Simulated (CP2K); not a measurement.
# O 1s spectrum of diethyl ether

Diethyl ether (C₄H₁₀O) as a free molecule: its O 1s excitations, computed by linear-response time-dependent DFT in CP2K (PBE with 45 % exact exchange, aug-cc-pVDZ basis) at a relaxed geometry; the core level is corrected by the GW2X method. Each line is drawn as a Gaussian of 0.6 eV full width. The dashed line marks the ionisation threshold.

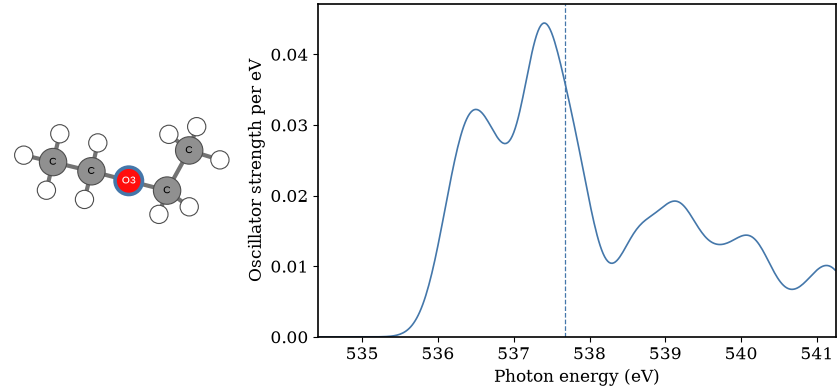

The first maximum lies at 536.5 eV, 1.2 eV below the threshold at 537.7 eV. Vibrations and relativity are left out; lines and thresholds can be off by up to about 3 eV. Lines above the threshold stand for a continuum and depend on the basis set.

Cost of the run (CP2K, core-level spectrum, PBEh(45%), all-electron, C4H10O, 15 atoms, basis aug-cc-pVDZ): 28 s of wall time on 2 threads of Arm Neoverse V1, shared host.
